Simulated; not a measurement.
**SiC (F-43m): C_i (6-fold void), q = −2**

Aim: the structure, spin and electronic states of C_i (6-fold void) in SiC (F-43m) with charge −2. The model is a cell of 54 host atoms with 1 C put in.

Calculated with an electronic-structure code; plane-wave PAW DFT, r2SCAN; relaxation and single points of a defect supercell at fixed charge in a uniform background.

### 1. The structure

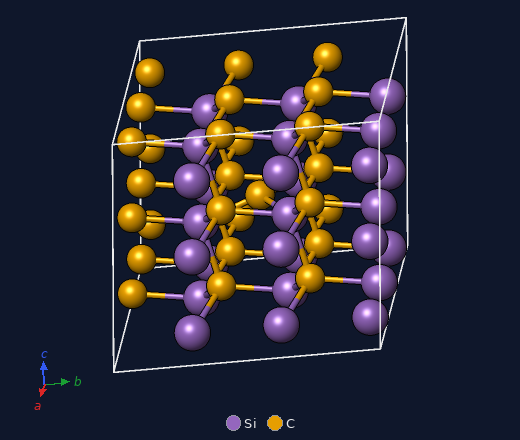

The cell as given, slightly off an axis (silicon purple, carbon orange). Bonds to atoms that aren't drawn are left out.

The cell holds 55 atoms: 27 Si and 28 C. Its edges and angles: a = 9.242 Å, b = 9.242 Å, c = 9.242 Å, α = 60.0°, β = 60.0°, γ = 60.0°. It derives from SiC (space group F-43m). Nearest the centre at fractional (0.208, 0.208, 0.708): C55 at 0.00 Å, C6 at 1.81 Å, Si23 at 1.81 Å, Si11 at 1.81 Å, C24 at 1.81 Å, C12 at 1.81 Å, Si29 at 1.81 Å, C10 at 2.83 Å. The cell carries charge −2.

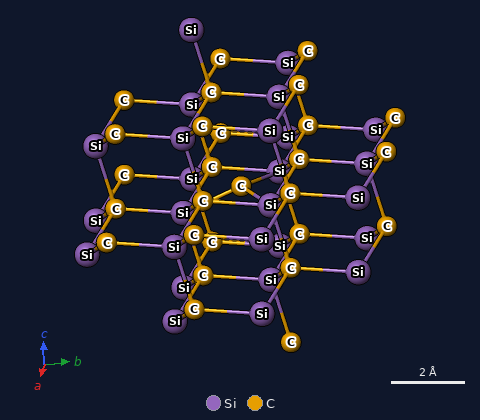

The atoms within 5 Å of the centre.

Screening for the image-charge correction: ε∞ = 7.01, ε0 = 10.34, computed on the host (DFPT, PBEsol, on the LDA cell), and a cell off the functional's own equilibrium shifts the ionic part.

The cell's shortest repeat is 9.2 Å.

### 2. Geometry, r2SCAN

Random displacements of about 0.05 Å break the site symmetry at the start, so that the relaxation can reach a distorted minimum if there is one. Forces are taken on a 2×2×2 shifted mesh. The cell holds 2 electrons more than the neutral one, with a uniform background that keeps it neutral on the whole.

qm2.relax/input.yaml

```yaml
crystal:
  lattice:
    - [0.0, 6.53484224, 6.53484224]
    - [6.53484224, 0.0, 6.53484224]
    - [6.53484224, 6.53484224, 0.0]
  atoms:
    - { symbol: Si, position: [0.0, 0.0, 0.0] }
    - { symbol: C, position: [0.08333333, 0.08333333, 0.08333333] }
    - { symbol: Si, position: [0.0, 0.0, 0.33333333] }
    - { symbol: C, position: [0.08333333, 0.08333333, 0.41666667] }
    - { symbol: Si, position: [0.0, 0.0, 0.66666667] }
    - { symbol: C, position: [0.08333333, 0.08333333, 0.75] }
    - { symbol: Si, position: [0.0, 0.33333333, 0.0] }
    - { symbol: C, position: [0.08333333, 0.41666667, 0.08333333] }
    - { symbol: Si, position: [0.0, 0.33333333, 0.33333333] }
    - { symbol: C, position: [0.08333333, 0.41666667, 0.41666667] }
    - { symbol: Si, position: [0.0, 0.33333333, 0.66666667] }
    - { symbol: C, position: [0.08333333, 0.41666667, 0.75] }
    - { symbol: Si, position: [0.0, 0.66666667, 0.0] }
    - { symbol: C, position: [0.08333333, 0.75, 0.08333333] }
    - { symbol: Si, position: [0.0, 0.66666667, 0.33333333] }
    - { symbol: C, position: [0.08333333, 0.75, 0.41666667] }
    - { symbol: Si, position: [0.0, 0.66666667, 0.66666667] }
    - { symbol: C, position: [0.08333333, 0.75, 0.75] }
    - { symbol: Si, position: [0.33333333, 0.0, 0.0] }
    - { symbol: C, position: [0.41666667, 0.08333333, 0.08333333] }
    - { symbol: Si, position: [0.33333333, 0.0, 0.33333333] }
    - { symbol: C, position: [0.41666667, 0.08333333, 0.41666667] }
    - { symbol: Si, position: [0.33333333, 0.0, 0.66666667] }
    - { symbol: C, position: [0.41666667, 0.08333333, 0.75] }
    - { symbol: Si, position: [0.33333333, 0.33333333, 0.0] }
    - { symbol: C, position: [0.41666667, 0.41666667, 0.08333333] }
    - { symbol: Si, position: [0.33333333, 0.33333333, 0.33333333] }
    - { symbol: C, position: [0.41666667, 0.41666667, 0.41666667] }
    - { symbol: Si, position: [0.33333333, 0.33333333, 0.66666667] }
    - { symbol: C, position: [0.41666667, 0.41666667, 0.75] }
    - { symbol: Si, position: [0.33333333, 0.66666667, 0.0] }
    - { symbol: C, position: [0.41666667, 0.75, 0.08333333] }
    - { symbol: Si, position: [0.33333333, 0.66666667, 0.33333333] }
    - { symbol: C, position: [0.41666667, 0.75, 0.41666667] }
    - { symbol: Si, position: [0.33333333, 0.66666667, 0.66666667] }
    - { symbol: C, position: [0.41666667, 0.75, 0.75] }
    - { symbol: Si, position: [0.66666667, 0.0, 0.0] }
    - { symbol: C, position: [0.75, 0.08333333, 0.08333333] }
    - { symbol: Si, position: [0.66666667, 0.0, 0.33333333] }
    - { symbol: C, position: [0.75, 0.08333333, 0.41666667] }
    - { symbol: Si, position: [0.66666667, 0.0, 0.66666667] }
    - { symbol: C, position: [0.75, 0.08333333, 0.75] }
    - { symbol: Si, position: [0.66666667, 0.33333333, 0.0] }
    - { symbol: C, position: [0.75, 0.41666667, 0.08333333] }
    - { symbol: Si, position: [0.66666667, 0.33333333, 0.33333333] }
    - { symbol: C, position: [0.75, 0.41666667, 0.41666667] }
    - { symbol: Si, position: [0.66666667, 0.33333333, 0.66666667] }
    - { symbol: C, position: [0.75, 0.41666667, 0.75] }
    - { symbol: Si, position: [0.66666667, 0.66666667, 0.0] }
    - { symbol: C, position: [0.75, 0.75, 0.08333333] }
    - { symbol: Si, position: [0.66666667, 0.66666667, 0.33333333] }
    - { symbol: C, position: [0.75, 0.75, 0.41666667] }
    - { symbol: Si, position: [0.66666667, 0.66666667, 0.66666667] }
    - { symbol: C, position: [0.75, 0.75, 0.75] }
    - { symbol: C, position: [0.208333, 0.208333, 0.708333] }
  host:
    repeats: [3, 3, 3]
    atoms:
      - { symbol: Si, position: [0.0, 0.0, 0.0] }
      - { symbol: C, position: [0.25, 0.25, 0.25] }
total_charge: -2
basis:
  ecutwfc: 500
  xc_grid: 2
hamiltonian:
  xc: r2scan
kpoints:
  mp_grid: { grid: [2, 2, 2], shift: [0.5, 0.5, 0.5] }
scf:
  occupations: { method: fixed }
  max_iter: 60
output:
  forces: true
  charged_corrections:
    epsilon: 7.01
    static_epsilon: 10.34
    defect_position: [0.208333, 0.208333, 0.708333]
relax:
  f_tol: 0.02
  max_steps: 80
  random_displacement: { amplitude: 0.05, seed: 6889 }
checkpoint:
  write: "../qm2.relax.run"
  compress: false
  write_wavefunctions: true
  write_every: 100000
```

The run is started by

```sh
> dft run input.yaml --threads 4 --pin off --max-ram 7536MiB --backend cpu --events-out ev --progress --plain --runs-dir out
```

Numbers of over 12 decimals in the logs are rounded to 6 here.

Output:

```text
[... repeated set-up lines and file paths are left out, and long positions are rounded to six places ...]
Engine: dft, aarch64-unknown-linux-gnu
Pseudopotentials: kind: paw
Pseudopotential: Si, paw, valence charge 4, recommended cutoff 500 eV (meta_gga), Si.paw
Pseudopotential: C, paw, valence charge 4, recommended cutoff 500 eV (meta_gga), C.paw
Functional definition: r2SCAN
  parameter k0 = 0.174
  parameter k1 = 0.065
  parameter a1 = 4.9479
  exchange = r2scan_x(k0 = k0, k1 = k1, a1 = a1)
  correlation = r2scan_c
Crystal: 55 atoms, lattice volume = 558.130 Å³
Basis set: ecut = 500 eV, 14163 PW (Γ), exchange–correlation on 144×144×144 points (8 copies of the dense FFT grid, shifted against one another)
Bands: 166, of which v1, the nominal top of the filled ones, is band 111 counted from 1 (110 counted from 0)
Symmetry: 1 space group operations
k-points: 4 of 8 (time reversal used)
Non-local potential: Si, projectors of the file, l = 0: 2, l = 1: 2, l = 2: 2
Non-local potential: C, projectors of the file, l = 0: 2, l = 1: 2, l = 2: 1
PAW form: soft (Blöchl's): semilocal exchange-correlation on the pseudo side does not see the compensation charge
PAW frozen core: Si, regenerated for the run's functional (the file was generated under x = pbe(κ = 0.804, μ = 0.219515), c = pbe(β = 0.066725))
PAW frozen core: C, regenerated for the run's functional (the file was generated under x = pbe(κ = 0.804, μ = 0.219515), c = pbe(β = 0.066725))
PAW one-centre angular grid: Si, 302 points (default); XC on 160 Gauss nodes
PAW one-centre angular grid: C, 302 points (default); XC on 239 of its mesh's 2573 points in the sphere
Initial density: superposition of atomic densities (neutral atoms scaled as one to the charged cell's electrons: chi_scale 0, normalization atom), corrected by the library's trained network
Initial wavefunctions: pseudopotential atomic-orbital guess
Functional: x = r2scan, c = r2scan; τ floored in thin density (d = 2e-4 eV/Å³)
SCF iter   1: F=—  HF=-24280.338928 eV  |F-HF|=—  |Δ(HF+E_count)|=         —  Δρ=1.04e-2  dr2=5.93e-1  dr2_τ=5.14e0  ethr=1.77e-3  ⟨swp⟩=5.0  Hψ=2362  notcnv=0  defer=212
preconditioner: auto → Resta (q_TF=auto, 2.340 Å⁻¹)  ε∞=4.3  [insulator: Δε(μ)=0.191 eV  Ē_g=12.819 eV  n_scr=112 (ndim 8)  ℏωp=23.4 eV  f_vac=0.000  ε∞_Penn≈4.3]
SCF iter   2: F=—  HF=-24281.459296 eV  |F-HF|=—  |Δ(HF+E_count)|=    1.12e0  Δρ=5.19e-3  dr2=1.09e-1  dr2_τ=7.36e-3  ethr=2.67e-4  ⟨swp⟩=2.0  Hψ=1148  notcnv=0  defer=212
SCF iter   3: F=—  HF=-24281.445725 eV  |F-HF|=—  |Δ(HF+E_count)|=   1.36e-2  Δρ=1.62e-3  dr2=1.19e-2  dr2_τ=7.85e-4  ethr=4.92e-5  ⟨swp⟩=3.0  Hψ=922  notcnv=0  defer=212
SCF iter   4: F=—  HF=-24281.444174 eV  |F-HF|=—  |Δ(HF+E_count)|=   1.55e-3  Δρ=3.01e-4  dr2=7.18e-4  dr2_τ=4.91e-5  ethr=5.36e-6  ⟨swp⟩=2.0  Hψ=739  notcnv=0  defer=212
SCF iter   5: F=—  HF=-24281.443987 eV  |F-HF|=—  |Δ(HF+E_count)|=   1.87e-4  Δρ=1.57e-4  dr2=2.20e-4  dr2_τ=1.43e-5  ethr=3.23e-7  ⟨swp⟩=2.0  Hψ=914  notcnv=0  defer=211
SCF iter   6: F=—  HF=-24281.443988 eV  |F-HF|=—  |Δ(HF+E_count)|=   7.37e-7  Δρ=5.27e-5  dr2=2.20e-5  dr2_τ=6.27e-7  ethr=9.92e-8  ⟨swp⟩=2.5  Hψ=796  notcnv=0  defer=211
SCF iter   7: F=-24281.443990 eV  HF=-24281.443991 eV  |F-HF|=9.56e-7  |Δ(HF+E_count)|=   2.89e-6  Δρ=1.63e-5  dr2=2.32e-6  dr2_τ=1.26e-7  ethr=4.50e-9  ⟨swp⟩=4.0  Hψ=1904  notcnv=0
SCF 1 converged in 7 iterations: F = -24281.443990 eV  dr2 = 2.32e-6
  greatest PAW one-centre occupation: 0.766 electrons in one spin orbital (limit 2), on the C atom at site 54 (counted from 0), in its partial waves of l = 0
relax step   1: F+E_penalty+E_count = -24281.44398965 eV  Δ(F+E_penalty+E_count) = +0.000e0 eV  max|allowed force component| = 5.082e0 eV/Å  Δτ_max = 0.0000 Å  (7 SCF iters, dr2 threshold 1.00e-5 eV, accepted)
[... the SCF cycles and remarks between the steps are left out from here to the last step ...]
relax step   2: F+E_penalty+E_count = -24283.13002129 eV  Δ(F+E_penalty+E_count) = -1.686e0 eV  max|allowed force component| = 3.140e0 eV/Å  Δτ_max = 0.0606 Å  (6 SCF iters, dr2 threshold 1.00e-4 eV, accepted)
relax step   3: F+E_penalty+E_count = -24284.15732430 eV  Δ(F+E_penalty+E_count) = -1.027e0 eV  max|allowed force component| = 1.539e0 eV/Å  Δτ_max = 0.2000 Å  (6 SCF iters, dr2 threshold 1.00e-4 eV, accepted)
relax step   4: F+E_penalty+E_count = -24284.93482884 eV  Δ(F+E_penalty+E_count) = -7.775e-1 eV  max|allowed force component| = 1.961e0 eV/Å  Δτ_max = 0.2000 Å  (6 SCF iters, dr2 threshold 1.00e-4 eV, accepted)
relax step   5: F+E_penalty+E_count = -24285.47789390 eV  Δ(F+E_penalty+E_count) = -5.431e-1 eV  max|allowed force component| = 1.770e0 eV/Å  Δτ_max = 0.1917 Å  (6 SCF iters, dr2 threshold 1.00e-4 eV, accepted)
relax step   6: F+E_penalty+E_count = -24286.05260224 eV  Δ(F+E_penalty+E_count) = -5.747e-1 eV  max|allowed force component| = 1.309e0 eV/Å  Δτ_max = 0.2000 Å  (7 SCF iters, dr2 threshold 1.00e-4 eV, accepted)
relax step   7: F+E_penalty+E_count = -24286.35420229 eV  Δ(F+E_penalty+E_count) = -3.016e-1 eV  max|allowed force component| = 2.141e0 eV/Å  Δτ_max = 0.1952 Å  (7 SCF iters, dr2 threshold 1.00e-4 eV, accepted)
relax step   8: F+E_penalty+E_count = -24286.86307273 eV  Δ(F+E_penalty+E_count) = -5.089e-1 eV  max|allowed force component| = 6.826e-1 eV/Å  Δτ_max = 0.2000 Å  (7 SCF iters, dr2 threshold 1.00e-4 eV, accepted)
relax step   9: F+E_penalty+E_count = -24286.89778558 eV  Δ(F+E_penalty+E_count) = -3.471e-2 eV  max|allowed force component| = 1.445e0 eV/Å  Δτ_max = 0.1365 Å  (6 SCF iters, dr2 threshold 4.74e-5 eV, accepted)
relax step  10: F+E_penalty+E_count = -24286.94977027 eV  Δ(F+E_penalty+E_count) = -5.198e-2 eV  max|allowed force component| = 2.814e0 eV/Å  Δτ_max = 0.1825 Å  (6 SCF iters, dr2 threshold 1.00e-4 eV, accepted)
relax step  11: F+E_penalty+E_count = -24287.18725282 eV  Δ(F+E_penalty+E_count) = -2.375e-1 eV  max|allowed force component| = 9.190e-1 eV/Å  Δτ_max = 0.2000 Å  (7 SCF iters, dr2 threshold 1.00e-4 eV, accepted)
relax step  12: F+E_penalty+E_count = -24287.26640499 eV  Δ(F+E_penalty+E_count) = -7.915e-2 eV  max|allowed force component| = 2.450e-1 eV/Å  Δτ_max = 0.0504 Å  (5 SCF iters, dr2 threshold 9.01e-5 eV, accepted)
relax step  13: F+E_penalty+E_count = -24287.26948311 eV  Δ(F+E_penalty+E_count) = -3.078e-3 eV  max|allowed force component| = 2.061e-1 eV/Å  Δτ_max = 0.0394 Å  (6 SCF iters, dr2 threshold 4.27e-6 eV, accepted)
relax step  14: F+E_penalty+E_count = -24287.24697268 eV  Δ(F+E_penalty+E_count) = +2.251e-2 eV  max|allowed force component| = 7.350e-1 eV/Å  Δτ_max = 0.0594 Å  (6 SCF iters, dr2 threshold 3.02e-6 eV, rejected (line search))
relax step  15: F+E_penalty+E_count = -24287.27138943 eV  Δ(F+E_penalty+E_count) = -1.906e-3 eV  max|allowed force component| = 1.843e-1 eV/Å  Δτ_max = 0.0200 Å  (7 SCF iters, accepted)
relax step  16: F+E_penalty+E_count = -24287.27293813 eV  Δ(F+E_penalty+E_count) = -1.549e-3 eV  max|allowed force component| = 4.223e-2 eV/Å  Δτ_max = 0.0101 Å  (4 SCF iters, dr2 threshold 2.40e-5 eV, accepted)
relax step  17: F+E_penalty+E_count = -24287.27314796 eV  Δ(F+E_penalty+E_count) = -2.098e-4 eV  max|allowed force component| = 5.264e-2 eV/Å  Δτ_max = 0.0068 Å  (6 SCF iters, accepted)
SCF iter   1: F=—  HF=-24287.273731 eV  |F-HF|=—  |Δ(HF+E_count)|=         —  Δρ=2.83e-4  dr2=5.60e-4  dr2_τ=3.28e-4  ethr=1.02e-6  ⟨swp⟩=5.0  Hψ=1332  notcnv=0  defer=212
SCF iter   2: F=—  HF=-24287.273637 eV  |F-HF|=—  |Δ(HF+E_count)|=   9.37e-5  Δρ=1.37e-4  dr2=1.21e-4  dr2_τ=6.14e-6  ethr=2.52e-7  ⟨swp⟩=2.0  Hψ=957  notcnv=0  defer=193
SCF iter   3: F=—  HF=-24287.273616 eV  |F-HF|=—  |Δ(HF+E_count)|=   2.07e-5  Δρ=6.34e-5  dr2=2.70e-5  dr2_τ=1.55e-6  ethr=5.43e-8  ⟨swp⟩=2.0  Hψ=914  notcnv=0  defer=193
SCF iter   4: F=—  HF=-24287.273353 eV  |F-HF|=—  |Δ(HF+E_count)|=   2.63e-4  Δρ=1.36e-5  dr2=6.21e-7  dr2_τ=4.54e-8  ethr=1.21e-8  ⟨swp⟩=2.0  Hψ=915  notcnv=0  defer=193
SCF iter   5: F=-24287.273354 eV  HF=-24287.273354 eV  |F-HF|=7.70e-9  |Δ(HF+E_count)|=   2.69e-7  Δρ=3.20e-6  dr2=5.52e-8  dr2_τ=8.57e-9  ethr=4.50e-11  ⟨swp⟩=5.0  Hψ=2153  notcnv=0
SCF 18 converged in 5 iterations: F = -24287.273354 eV  dr2 = 5.52e-8
relax step  18: F+E_penalty+E_count = -24287.27335361 eV  Δ(F+E_penalty+E_count) = -2.056e-4 eV  max|allowed force component| = 9.400e-3 eV/Å  Δτ_max = 0.0037 Å  (5 SCF iters, accepted)
NSCF: frozen V_eff on 4 k-points
the band table was solved once a step of the walk had ended and its energy, with any forces and stress, was formed, with the checks that follow a solve (3783 applications of the Hamiltonian). They found nothing against the state; [...]
iter 1 solved again at ethr=2.48e-11 eV; its pass at ethr=3.10e-3 eV (dr2=5.51e-8 eV) is discarded
SCF iter   1: F=—  HF=-24287.273354 eV  |F-HF|=—  |Δ(HF+E_count)|=         —  Δρ=3.20e-6  dr2=5.52e-8  dr2_τ=8.57e-9  ethr=2.48e-11  ⟨swp⟩=1.0  Hψ=1844  notcnv=0
SCF iter   2: F=-24287.273354 eV  HF=-24287.273354 eV  |F-HF|=6.36e-9  |Δ(HF+E_count)|=   4.16e-9  Δρ=1.72e-6  dr2=1.21e-8  dr2_τ=6.92e-10  ethr=2.48e-11  ⟨swp⟩=4.0  Hψ=1595  notcnv=0
SCF 19 converged in 2 iterations: F = -24287.273354 eV  dr2 = 1.21e-8
NSCF: frozen V_eff on 4 k-points
the band table was solved once a step of the walk had ended and its energy, with any forces and stress, was formed, with the checks that follow a solve (2402 applications of the Hamiltonian). They found nothing against the state; [...]
SCF converged after 2 iterations
Free energy (F): -24287.273354 eV
Harris-Foulkes:  -24287.273354 eV  (|F-HF|=6.36e-9)
Internal energy: -24287.273354 eV  (E = F + TS)
E sigma→0 (E₀):  -24287.273354 eV
Fermi energy:    11.556009 eV
--- Per-component energies (eV) ---
  E_band       = 742.217962
  E_kinetic    = 3826.265125
  E_local      = -2944.904189  (includes V_loc(G=0)·N_el)
  E_nonlocal   = 1400.888709
  E_hartree    = 935.637375
  E_xc         = -2813.554961
  E_vxc        = -3311.325741  (∫ρ·V_xc dr)
  E_paw        = -16851.733398  (= ΣΔE_a)
  E_vpaw       = -256.550054  (= ΣTr[D̂ρ^β])
  E_aug_tail   = 0.000228  (compensation charges beyond the density's cutoff)
  E_vtau       = 156.569340  (kinetic-family band-sum trace: ∫τ·v_τ [+ j·A + Jᵃ·Aᵃ] dr)
  E_ewald      = -7837.114888
  E_core_change = -2.757355  (= ΣΔE_core)
  E_smearing   = -0.000000  (= −TS)
  E_closure    = 0.000000  (closes the sum)
  E_deformation_potential = -36.619472  (in the stress; not in F)
  Σ components = -24287.273354   (vs F -24287.273354, Δ=0.00e0)
--- Forces (eV/Å), atoms counted from 1 ---
  atom   1  Si     0.00298736     0.00292052     0.00058017
  atom   2  C     -0.00628702    -0.00252904     0.00085087
  [... 3 atoms left out ...]
  atom   6  C     -0.00227224     0.00943299     0.00627321
  [... 3 atoms left out ...]
  atom  10  C      0.00037838     0.00143313    -0.00079151
  atom  11  Si     0.00530065    -0.00080332     0.00388252
  atom  12  C     -0.00600740     0.00141822    -0.00200116
  [... 9 atoms left out ...]
  atom  22  C     -0.00109551    -0.00088788    -0.00101246
  atom  23  Si     0.00844084    -0.00168905    -0.00481576
  atom  24  C      0.00036800     0.00259232     0.00019445
  [... 2 atoms left out ...]
  atom  27  Si     0.00084210    -0.00083098    -0.00005572
  [... 1 atom left out ...]
  atom  29  Si     0.00096266    -0.00234230    -0.00662757
  [... 25 atoms left out ...]
  atom  55  C     -0.00684213     0.00066402     0.00813964
  max |Σ_I F_I| component: 8.82e-3 eV/Å
--- Charged-cell corrections in eV (Makov–Payne, q = -2.000 e, ε = 10.340) ---
  F (periodic)     = -24287.273354  (uncorrected; the corrections below are reported, never added to it)
  E_corr1          = +0.977063  (monopole, q²α_M/2εL)
  F Makov-Payne    = -24286.296291  (F + E_corr1; no measured alignment; for a localised charge, not one spread in a band: unchecked)
  no potential alignment in this run, which stands beside a crystal: run the host's input off dft write-host-input, and read the two finished runs by dft place-levels (neither reads a slab, a wire or a sheet, whose cell leaves a vacuum)
--- Band table (eV) ---
  k-point 0: bands = ["-6.9218", "-6.0954", "-5.4475", "-4.9012", [... 158 left out ...] "18.3581", "18.4277", "18.5384", "18.7085"]
  k-point 1: bands = ["-6.7159", "-6.1330", "-5.7927", "-5.4511", [... 158 left out ...] "18.2347", "18.2973", "18.3656", "18.4150"]
  [... further k-points left out ...]
--- Relaxed structure (18 steps of the walk, 17 accepted, 0 SCFs on fresh bases) ---
  F+E_penalty+E_count = -24287.27335361 eV   max|allowed force component| = 9.400e-3 eV/Å
  atoms:
    - { symbol: Si, position: [-0.000986, 0.003887, -0.003602] }
    - { symbol: C, position: [0.076388, 0.088254, 0.087041] }
    [... 3 atoms left out ...]
    - { symbol: C, position: [0.068948, 0.082712, 0.748266] }
    [... 3 atoms left out ...]
    - { symbol: C, position: [0.080700, 0.416100, 0.418011] }
    - { symbol: Si, position: [-0.000976, 0.330816, 0.669440] }
    - { symbol: C, position: [0.076403, 0.421442, 0.753819] }
    [... 9 atoms left out ...]
    - { symbol: C, position: [0.414879, 0.081111, 0.411351] }
    - { symbol: Si, position: [0.315059, -0.009377, 0.656175] }
    - { symbol: C, position: [0.476596, 0.097048, 0.762605] }
    [... 2 atoms left out ...]
    - { symbol: Si, position: [0.330930, 0.330936, 0.335829] }
    [... 1 atom left out ...]
    - { symbol: Si, position: [0.330684, 0.324949, 0.674496] }
    [... 25 atoms left out ...]
    - { symbol: C, position: [0.325190, 0.093121, 0.758813] }
```

Wall time 5.9 min (4 threads of Arm Neoverse V2, shared host); peak memory 2.8 GiB.

[end of part 1 of 2]

[Logs are printed without paths, hosts, clocks, repeated set-up lines and the standing remarks that a program may print on its own settings, such as how far it seeks lower states.]

[Hosts, paths, dates, database ids (printed as entryN), source tags and the programs' standing remarks are cut or masked in the printed files.]

[A defect's name tells the site on which it was built; relaxed atoms can leave that site.]

[For some hosts the program warned that the k-mesh of the response run may be too coarse for force constants and the static dielectric constant; such warnings are not shown here.]
